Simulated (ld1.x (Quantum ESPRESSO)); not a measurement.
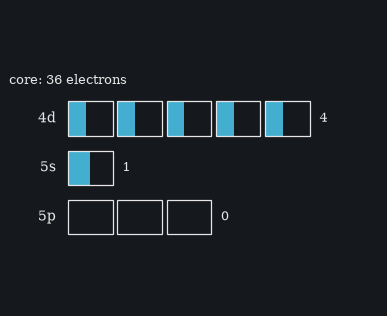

Fig. 1: The valence shells of the reference configuration: a box for each of the 2l + 1 orbitals, shaded by the share of the shell that is filled, with the electron count at the right.

**Pseudopotential generation, with input and output: Nb**

- system: niobium (Nb, Z = 41), core [Kr], reference valence 4d4 5s1 5p0, valence charge 5.
- method: ultrasoft potential, PBE, scalar-relativistic, made with ld1.x (Quantum ESPRESSO) 7.5

### Input
```
 &input
   title='Nb', zed=41., rel=1, dft='PBE', iswitch=3,
   config='[Kr] 4d4 5s1 5p0',
   nld=3, rlderiv=4.75, eminld=-2.0, emaxld=5.0, deld=0.02
 /
 &inputp
   pseudotype=3, tm=.true., lloc=-1, rcloc=2.10,
   nlcc=.true., rcore=0.95,
   which_augfun='PSQ', rmatch_augfun_nc=.true.,
   file_pseudopw='Nb.UPF', file_wfcaegen='ae.wfc', file_wfcncgen='nc.wfc', file_beta='beta', file_chi='chi', file_wfcusgen='us.wfc'
 /
6
5S  1  0   1.00   0.00  2.15  2.90  0.0
5S  1  0   0.00   1.20  2.15  2.90  0.0
5P  2  1   0.00   0.00  3.40  4.40  0.0
5P  2  1   0.00   0.35  3.40  4.40  0.0
4D  3  2   4.00   0.00  1.45  1.90  0.0
4D  3  2   0.00   1.30  1.45  1.90  0.0
 &test
   configts(1)='4d4 5s1 5p0'
 /
```

Command:
```bash
ld1.x < Nb.in > Nb.out
```

### Output
```
     Program LD1 v.7.5
     --------------------------- All-electron run ----------------------------

     Nb
     scalar relativistic calculation

     atomic number is 41.00
     dft =PBE   lsd =0 sic =0 latt =0  beta=0.20 tr2=1.0E-14
     Exchange-correlation= PBE
                           (   1   4   3   4   0   0   0)
     mesh =1227 r(mesh) = 100.62774 a.u. xmin = -7.00 dx = 0.01250
     1 Ry =  13.60569312 eV, c = 137.03599908

     n l     nl                  e(Ry)          e(Ha)          e(eV)
     1 0     1S 1( 2.00)     -1382.4059      -691.2029    -18808.5898
     2 0     2S 1( 2.00)      -193.3636       -96.6818     -2630.8458
     2 1     2P 1( 6.00)      -172.6539       -86.3269     -2349.0758
     3 0     3S 1( 2.00)       -32.2625       -16.1312      -438.9531
     3 1     3P 1( 6.00)       -25.4924       -12.7462      -346.8419
     4 0     4S 1( 2.00)        -4.2918        -2.1459       -58.3934
     4 1     4P 1( 6.00)        -2.5372        -1.2686       -34.5207
     3 2     3D 1(10.00)       -14.4271        -7.2136      -196.2913
     4 2     4D 1( 4.00)        -0.2234        -0.1117        -3.0401
     5 0     5S 1( 1.00)        -0.2927        -0.1463        -3.9817
     5 1     5P 1( 0.00)        -0.0816        -0.0408        -1.1108

     final scf error:  2.7E-15 reached in  33 iterations

     Etot =   -7639.229153 Ry,   -3819.614576 Ha, -103937.007546 eV

     Ekin =    7865.606760 Ry,    3932.803380 Ha,  107017.031802 eV
     Encl =  -18404.451792 Ry,   -9202.225896 Ha, -250405.323176 eV
     Eh   =    3136.952470 Ry,    1568.476235 Ha,   42680.412646 eV
     Exc  =    -237.336591 Ry,    -118.668295 Ha,   -3229.128818 eV

     normalization and overlap integrals

     s(1S/1S) =  1.000000  <r> =   0.0361  <r2> =    0.0018  r(max) =   0.0235
     s(2S/2S) =  1.000000  <r> =   0.1580  <r2> =    0.0294  r(max) =   0.1335
     s(2P/2P) =  1.000000  <r> =   0.1377  <r2> =    0.0232  r(max) =   0.1066
     s(3S/3S) =  1.000000  <r> =   0.4432  <r2> =    0.2251  r(max) =   0.3961
     s(3P/3P) =  1.000000  <r> =   0.4458  <r2> =    0.2314  r(max) =   0.3912
     s(4S/4S) =  1.000000  <r> =   1.1592  <r2> =    1.5246  r(max) =   1.0371
     s(4P/4P) =  1.000000  <r> =   1.3033  <r2> =    1.9519  r(max) =   1.1179
     s(3D/3D) =  1.000000  <r> =   0.4330  <r2> =    0.2261  r(max) =   0.3325
     s(4D/4D) =  1.000000  <r> =   2.2153  <r2> =    6.2771  r(max) =   1.4902
     s(5S/5S) =  1.000000  <r> =   3.7295  <r2> =   16.0135  r(max) =   3.0769
     s(5P/5P) =  1.000000  <r> =   5.4740  <r2> =   35.3447  r(max) =   4.2585

     ------------------------ End of All-electron run ------------------------

     --------------------- Generating US pseudopotential ---------------------

      Generating local potential from pseudized AE potential:
      Matching radius rcloc =   2.1000

      Local pseudo, rcloc= 2.088 Estimated cut-off energy=     5.74 Ry

      Computing core charge for nlcc:

       r > 0.95 : true rho core
       r < 0.95 : rho core = a sin(br)/r    a=  11.27  b=   2.20

      Integrated core pseudo-charge :  10.82
      Wfc-us  5S rcutus= 2.890  Estimated cut-off energy=    14.64 Ry
      Wfc-us  5S rcutus= 2.890  Estimated cut-off energy=     7.87 Ry
      Wfc-us  5P rcutus= 4.421  Estimated cut-off energy=     3.85 Ry
      Wfc-us  5P rcutus= 4.421  Estimated cut-off energy=     5.07 Ry
      Wfc-us  4D rcutus= 1.890  Estimated cut-off energy=    31.67 Ry
      Wfc-us  4D rcutus= 1.890  Estimated cut-off energy=    38.79 Ry

     Q pseudized with Bessel functions
     Expected ecutrho=     242.3302 due to l1=  2   l2=  2

       Warning: n=1, l=0 expected 0 nodes, found 1
       Setting wfc to zero for this iteration
       (This warning will only be printed once per wavefunction)

       Zero norm: self consistency problem; state:  2 (l=  0, j=0.0)

     ------------------- End of pseudopotential generation -------------------

     --------------------------- All-electron run ----------------------------

     Nb
     scalar relativistic calculation

     atomic number is 41.00
     dft =PBE   lsd =0 sic =0 latt =0  beta=0.20 tr2=1.0E-14
     Exchange-correlation= PBE
                           (   1   4   3   4   0   0   0)
     mesh =1227 r(mesh) = 100.62774 a.u. xmin = -7.00 dx = 0.01250
     1 Ry =  13.60569312 eV, c = 137.03599908

     n l     nl                  e(Ry)          e(Ha)          e(eV)
     1 0     1S 1( 2.00)     -1382.4059      -691.2029    -18808.5898
     2 0     2S 1( 2.00)      -193.3636       -96.6818     -2630.8458
     2 1     2P 1( 6.00)      -172.6539       -86.3269     -2349.0758
     3 0     3S 1( 2.00)       -32.2625       -16.1312      -438.9531
     3 1     3P 1( 6.00)       -25.4924       -12.7462      -346.8419
     4 0     4S 1( 2.00)        -4.2918        -2.1459       -58.3934
     4 1     4P 1( 6.00)        -2.5372        -1.2686       -34.5207
     3 2     3D 1(10.00)       -14.4271        -7.2136      -196.2913
     4 2     4D 1( 4.00)        -0.2234        -0.1117        -3.0401
     5 0     5S 1( 1.00)        -0.2927        -0.1463        -3.9817
     5 1     5P 1( 0.00)        -0.0816        -0.0408        -1.1108

     final scf error:  2.7E-15 reached in  33 iterations

     Etot =   -7639.229153 Ry,   -3819.614576 Ha, -103937.007546 eV

     Ekin =    7865.606760 Ry,    3932.803380 Ha,  107017.031802 eV
     Encl =  -18404.451792 Ry,   -9202.225896 Ha, -250405.323176 eV
     Eh   =    3136.952470 Ry,    1568.476235 Ha,   42680.412646 eV
     Exc  =    -237.336591 Ry,    -118.668295 Ha,   -3229.128818 eV

     normalization and overlap integrals

     s(1S/1S) =  1.000000  <r> =   0.0361  <r2> =    0.0018  r(max) =   0.0235
     s(2S/2S) =  1.000000  <r> =   0.1580  <r2> =    0.0294  r(max) =   0.1335
     s(2P/2P) =  1.000000  <r> =   0.1377  <r2> =    0.0232  r(max) =   0.1066
     s(3S/3S) =  1.000000  <r> =   0.4432  <r2> =    0.2251  r(max) =   0.3961
     s(3P/3P) =  1.000000  <r> =   0.4458  <r2> =    0.2314  r(max) =   0.3912
     s(4S/4S) =  1.000000  <r> =   1.1592  <r2> =    1.5246  r(max) =   1.0371
     s(4P/4P) =  1.000000  <r> =   1.3033  <r2> =    1.9519  r(max) =   1.1179
     s(3D/3D) =  1.000000  <r> =   0.4330  <r2> =    0.2261  r(max) =   0.3325
     s(4D/4D) =  1.000000  <r> =   2.2153  <r2> =    6.2771  r(max) =   1.4902
     s(5S/5S) =  1.000000  <r> =   3.7295  <r2> =   16.0135  r(max) =   3.0769
     s(5P/5P) =  1.000000  <r> =   5.4740  <r2> =   35.3447  r(max) =   4.2585

     ------------------------ End of All-electron run ------------------------

     Computing logarithmic derivative in   4.73602
       Zero norm: self consistency problem; state:  2 (l=  0, j=0.0)
       Zero norm: self consistency problem; state:  2 (l=  0, j=0.0)
       Zero norm: self consistency problem; state:  2 (l=  0, j=0.0)

 %%%%%%%%%%%%%%%%%%%%%%%%%%%%%%%%%%%%%%%%%%%%%%%%%%%%%%%%%%%%%%%%%%%%%%%%%%%%%%
     Error in routine chargeps (1):
     negative rho
 %%%%%%%%%%%%%%%%%%%%%%%%%%%%%%%%%%%%%%%%%%%%%%%%%%%%%%%%%%%%%%%%%%%%%%%%%%%%%%

     stopping ...
```

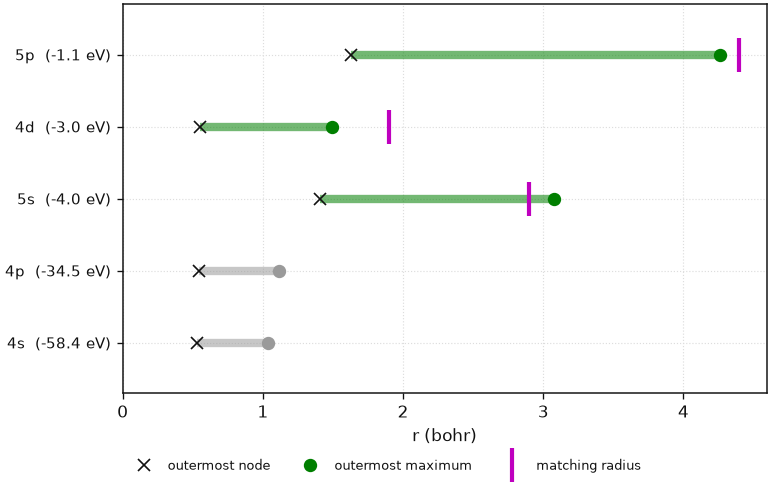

Fig. 2: Outer shells of the all-electron reference atom: each bar runs from the outermost node (or the nucleus) to the outermost maximum of u(r); the tick is the radius chosen for the pseudo-wave. Shells without a tick have no pseudo-wave of their own. Levels, nodes and maxima are from ld1.x, scalar-relativistic.

- Radii against the shells: 5s: 2.90 bohr, between node and maximum; 4d: 1.90 bohr, outside the maximum; 5p: 4.40 bohr, outside the maximum.

### Outcome

- outcome: ended with an error
- hardware: 1 CPU thread, shared host
- wall time: 0.55 s

### Diagnosis

The generator stopped with the message “chargeps: negative rho”. In words: the spherical valence density built from the smooth waves and the augmentation charge turned negative at some radius.
